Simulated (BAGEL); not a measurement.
**C2H2ClF (fluorochloroethylene) at 4 levels**

Wanted: a comparison of 4 runs (B3LYP/6-31G*, B3LYP/def2-SVPD, PBE0/def2-SVPD, RI-MP2/def2-SVPD) of C2H2ClF (fluorochloroethylene). 

Program for the calculation: BAGEL 1.2.2.

16 further runs of the same task are left out: 16 set aside as unsound or not needed.

## (1) Starting point

C2H2ClF: 6 atoms, total charge 0, spin state singlet. As SMILES, `C=C(F)Cl`. The shape is that of a PBE0-D4/def2-TZVP optimisation.

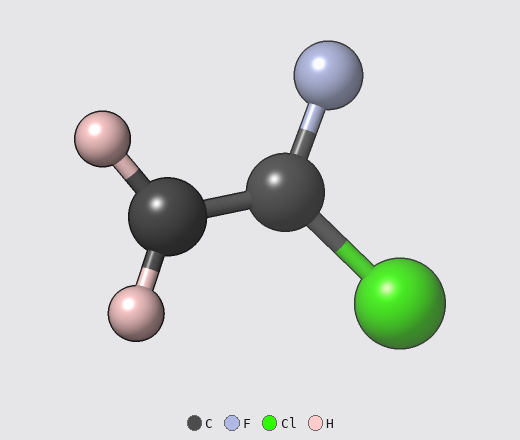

The structure, seen from a chosen angle (carbon dark grey, fluorine light blue, chlorine green, hydrogen pink).

## (2) A single-point energy at B3LYP/6-31G(d) (density fitting with qzvpp-jkfit, spherical functions) (run 1)

input.json reads:

```json
{ "bagel": [

{
  "title": "molecule",
  "basis": "6-31gs.json",
  "df_basis": "qzvpp-jkfit",
  "angstrom": true,
  "geometry": [
    { "atom": "C", "xyz": [   -0.311700,    0.672400,    0.122900 ] },
    { "atom": "C", "xyz": [    0.305000,   -0.469200,   -0.106800 ] },
    { "atom": "F", "xyz": [    1.613300,   -0.550900,   -0.295000 ] },
    { "atom": "Cl", "xyz": [   -0.446400,   -2.001200,   -0.200600 ] },
    { "atom": "H", "xyz": [    0.261700,    1.588400,    0.162100 ] },
    { "atom": "H", "xyz": [   -1.379800,    0.696600,    0.271100 ] }
  ]
},
{
  "title": "ks",
  "xc_func": "b3lyp"
},
{
  "title": "print",
  "file": "orbitals.molden",
  "orbitals": true
}

]}
```

The basis set 6-31G* is read from a file made from the Basis Set Exchange's data (not shown).

On the command line:

```
$ BAGEL_NUM_THREADS=1 BAGEL input.json > input.out
```

Standard output:

```text
* using 1 threads per process

  ===============================================================
  ===============================================================

  *** Geometry ***

  { "atom" : "C", "xyz" : [     -0.589028,      1.270652,      0.232247 ] },
  { "atom" : "C", "xyz" : [      0.576366,     -0.886659,     -0.201823 ] },
  { "atom" : "F", "xyz" : [      3.048695,     -1.041050,     -0.557469 ] },
  { "atom" : "Cl", "xyz" : [     -0.843574,     -3.781720,     -0.379079 ] },
  { "atom" : "H", "xyz" : [      0.494541,      3.001641,      0.306325 ] },
  { "atom" : "H", "xyz" : [     -2.607444,      1.316383,      0.512305 ] },

  Number of auxiliary basis functions:      391

  Since a DF basis is specified, we compute 2- and 3-index integrals:
    o Being stored without compression. Storage requirement is 0.013 GB

  Number of basis functions:       64
  Number of electrons      :       40

    * METHOD: MOLECULE                             0.11

  *** Kohn-Sham DFT ***

    * Removing 10391 points whose weight is below 1.00e-10
    * Grid points: 79045

  === Nuclear Repulsion ===
   150.1500934065

       - DIIS with orbital gradients will be used.

  === KS iteration (b3lyp / 6-31gs.json) ===
      0       -610.71851544          0.15590009           0.18
      1       -566.09154031          0.19099175           0.17
      2       -606.23507909          0.18840789           0.18
      3       -626.79556501          0.11684183           0.18
      4       -635.22671333          0.07863257           0.17
      5       -636.84519611          0.04023582           0.18
      6       -636.90948977          0.03729972           0.18
      7       -637.37738685          0.00990896           0.18
      8       -637.40593994          0.00200354           0.18
      9       -637.40762833          0.00084177           0.18
     10       -637.40800183          0.00030182           0.18
     11       -637.40803451          0.00003563           0.18
     12       -637.40803487          0.00001990           0.18
     13       -637.40803495          0.00000870           0.18
     14       -637.40803497          0.00000218           0.17
     15       -637.40803497          0.00000061           0.18
     16       -637.40803498          0.00000046           0.17
     17       -637.40803498          0.00000009           0.17
     18       -637.40803498          0.00000001           0.17
     19       -637.40803498          0.00000001           0.17
     20       -637.40803498          0.00000000           0.17
    * SCF iteration converged.

    * Permanent dipole moment:
           (    0.248867,    -0.398468,    -0.084750) a.u.

    * METHOD: KS                                   3.97

    * METHOD: PRINT                                0.01

  ===============================================================
```

It took 4.5 s on 1 thread of Arm Neoverse V2, shared host; peak memory 0.27 GiB.

## (3) A single-point energy at B3LYP/def2-SVPD (density fitting with qzvpp-jkfit) (run 2)

calc.json reads:

```json
{ "bagel": [

{
  "title": "molecule",
  "basis": "def2-svpd.json",
  "df_basis": "qzvpp-jkfit",
  "angstrom": true,
  "geometry": [
    { "atom": "C", "xyz": [      -0.311700,       0.672400,       0.122900 ] },
    { "atom": "C", "xyz": [       0.305000,      -0.469200,      -0.106800 ] },
    { "atom": "F", "xyz": [       1.613300,      -0.550900,      -0.295000 ] },
    { "atom": "Cl", "xyz": [      -0.446400,      -2.001200,      -0.200600 ] },
    { "atom": "H", "xyz": [       0.261700,       1.588400,       0.162100 ] },
    { "atom": "H", "xyz": [      -1.379800,       0.696600,       0.271100 ] }
  ]
},

{
  "title": "ks",
  "xc_func": "b3lyp"
},

{
  "title": "print",
  "file": "orbitals.molden",
  "orbitals": true
}

]}
```

The basis set def2-SVPD is read from a file made from the Basis Set Exchange's data (not shown).

On the command line:

```
$ BAGEL_NUM_THREADS=1 BAGEL calc.json > calc.out
```

Standard output:

```text
* using 1 threads per process

  ===============================================================
  ===============================================================

  *** Geometry ***

  { "atom" : "C", "xyz" : [     -0.589028,      1.270652,      0.232247 ] },
  { "atom" : "C", "xyz" : [      0.576366,     -0.886659,     -0.201823 ] },
  { "atom" : "F", "xyz" : [      3.048695,     -1.041050,     -0.557469 ] },
  { "atom" : "Cl", "xyz" : [     -0.843574,     -3.781720,     -0.379079 ] },
  { "atom" : "H", "xyz" : [      0.494541,      3.001641,      0.306325 ] },
  { "atom" : "H", "xyz" : [     -2.607444,      1.316383,      0.512305 ] },

  Number of auxiliary basis functions:      391

  Since a DF basis is specified, we compute 2- and 3-index integrals:
    o Being stored without compression. Storage requirement is 0.035 GB

  Number of basis functions:      106
  Number of electrons      :       40

    * METHOD: MOLECULE                             0.14

  *** Kohn-Sham DFT ***

    * Removing 10391 points whose weight is below 1.00e-10
    * Grid points: 79045

  === Nuclear Repulsion ===
   150.1500934065

       - DIIS with orbital gradients will be used.

  === KS iteration (b3lyp / def2-svpd.json) ===
      0       -607.83800982          0.10349277           0.30
      1       -557.86671226          0.16560780           0.29
      2       -606.14003414          0.13781047           0.30
      3       -630.61259456          0.08199482           0.29
      4       -636.56305938          0.03216223           0.29
      5       -636.78210127          0.02975009           0.29
      6       -637.16454912          0.00510275           0.29
      7       -637.17630384          0.00189215           0.29
      8       -637.17794290          0.00036183           0.29
      9       -637.17798214          0.00021859           0.29
     10       -637.17800599          0.00003185           0.29
     11       -637.17800632          0.00001580           0.29
     12       -637.17800650          0.00000264           0.29
     13       -637.17800650          0.00000270           0.29
     14       -637.17800651          0.00000045           0.29
     15       -637.17800651          0.00000040           0.29
     16       -637.17800651          0.00000009           0.29
     17       -637.17800651          0.00000002           0.28
     18       -637.17800651          0.00000001           0.28
    * SCF iteration converged.

    * Permanent dipole moment:
           (    0.337329,    -0.406917,    -0.097838) a.u.

    * METHOD: KS                                   5.83

    * METHOD: PRINT                                0.02

  ===============================================================
```

Run time: 6.3 s. Hardware: 1 thread of Arm Neoverse V2, shared host; peak memory 0.39 GiB.

Run 3 isn't shown in full; the table further down has it.

## (4) The energy at RI-MP2/def2-SVPD (density fitting with qzvpp-jkfit) (run 4)

calc.json reads:

```json
{ "bagel": [

{
  "title": "molecule",
  "basis": "def2-svpd.json",
  "df_basis": "qzvpp-jkfit",
  "angstrom": true,
  "geometry": [
    { "atom": "C", "xyz": [   -0.311700,    0.672400,    0.122900 ] },
    { "atom": "C", "xyz": [    0.305000,   -0.469200,   -0.106800 ] },
    { "atom": "F", "xyz": [    1.613300,   -0.550900,   -0.295000 ] },
    { "atom": "Cl", "xyz": [   -0.446400,   -2.001200,   -0.200600 ] },
    { "atom": "H", "xyz": [    0.261700,    1.588400,    0.162100 ] },
    { "atom": "H", "xyz": [   -1.379800,    0.696600,    0.271100 ] }
  ]
},
{ "title": "hf", "charge": 0 },
{ "title": "mp2", "charge": 0, "ncore": 8 }

]}
```

The basis set def2-SVPD is read from a file made from the Basis Set Exchange's data (not shown).

On the command line:

```
$ BAGEL_NUM_THREADS=1 BAGEL calc.json > calc.out
```

Standard output:

```text
* using 1 threads per process

  ===============================================================
  ===============================================================

  *** Geometry ***

  { "atom" : "C", "xyz" : [     -0.589028,      1.270652,      0.232247 ] },
  { "atom" : "C", "xyz" : [      0.576366,     -0.886659,     -0.201823 ] },
  { "atom" : "F", "xyz" : [      3.048695,     -1.041050,     -0.557469 ] },
  { "atom" : "Cl", "xyz" : [     -0.843574,     -3.781720,     -0.379079 ] },
  { "atom" : "H", "xyz" : [      0.494541,      3.001641,      0.306325 ] },
  { "atom" : "H", "xyz" : [     -2.607444,      1.316383,      0.512305 ] },

  Number of auxiliary basis functions:      391

  Since a DF basis is specified, we compute 2- and 3-index integrals:
    o Being stored without compression. Storage requirement is 0.035 GB

  Number of basis functions:      106
  Number of electrons      :       40

    * METHOD: MOLECULE                             0.14

  *** RHF ***

  === Nuclear Repulsion ===
   150.1500934065

      * DIIS with orbital gradients will be used.

  === RHF iteration (def2-svpd.json) ===
      0       -635.33494838          0.01646093           0.06
      1       -635.46902112          0.01109460           0.05
      2       -635.52801270          0.00169470           0.06
      3       -635.53033161          0.00052267           0.06
      4       -635.53055192          0.00015157           0.05
      5       -635.53058191          0.00005013           0.06
      6       -635.53058587          0.00002237           0.06
      7       -635.53058638          0.00000563           0.06
      8       -635.53058641          0.00000220           0.06
      9       -635.53058642          0.00000077           0.05
     10       -635.53058642          0.00000028           0.05
     11       -635.53058642          0.00000011           0.06
     12       -635.53058642          0.00000003           0.05
     13       -635.53058642          0.00000001           0.06
     14       -635.53058642          0.00000000           0.05
    * SCF iteration converged.

    * Permanent dipole moment:
           (    0.402660,    -0.486699,    -0.116923) a.u.

    * METHOD: HF                                   0.96

  *** RHF ***

  === Nuclear Repulsion ===
   150.1500934065

      * DIIS with orbital gradients will be used.

  === RHF iteration (def2-svpd.json) ===
      0       -635.53058642          0.00000000           0.05
    * SCF iteration converged.

    * Permanent dipole moment:
           (    0.402660,    -0.486699,    -0.116923) a.u.

  === DF-MP2 calculation ===

    * freezing 8 orbitals
    * 3-index integral transformation done
    * assembly done

      MP2 correlation energy:   -0.6123978571      0.05

      MP2 total energy:       -636.1429842741

    * METHOD: MP2                                  0.16

  ===============================================================
```

It took 1.4 s on 1 thread of Arm Neoverse V2, shared host; peak memory 0.12 GiB.

## (5) All runs side by side

```tsv
run	level	frozen core orbitals	energy (Eh)	dipole moment (D)	HOMO energy (eV)	LUMO energy (eV)	wall time
1	B3LYP/6-31G* (density fitting with qzvpp-jkfit, spherical functions)	–	-637.408035	1.21	-7.14	0.22	4.5 s
2	B3LYP/def2-SVPD (density fitting with qzvpp-jkfit)	–	-637.178007	1.37	-7.54	-0.51	6.3 s
3	PBE0/def2-SVPD (density fitting with qzvpp-jkfit)	–	-636.823746	1.38	-7.78	-0.25	6.3 s
4	RI-MP2/def2-SVPD (density fitting with qzvpp-jkfit)	8	-636.142984	–	–	–	1.4 s
```

## (6) Summary of results

```
                                          quantity          value
                               run 4: total energy  -636.14298 Eh
run 4: correlation energy (8 core orbitals frozen)     -612.4 mEh
```

In words: Over runs 1, 2, 3 the dipole moment (its size) runs from 1.21 D (B3LYP/6-31G*) to 1.38 D (PBE0/def2-SVPD). The two ends differ in method and basis. Over runs 1, 2, 3 the HOMO–LUMO gap runs from 7.03 eV (B3LYP/def2-SVPD) to 7.53 eV (PBE0/def2-SVPD). Totals of different functionals can't be ranked against each other. All runs together took 19 s, the longest 6.3 s.
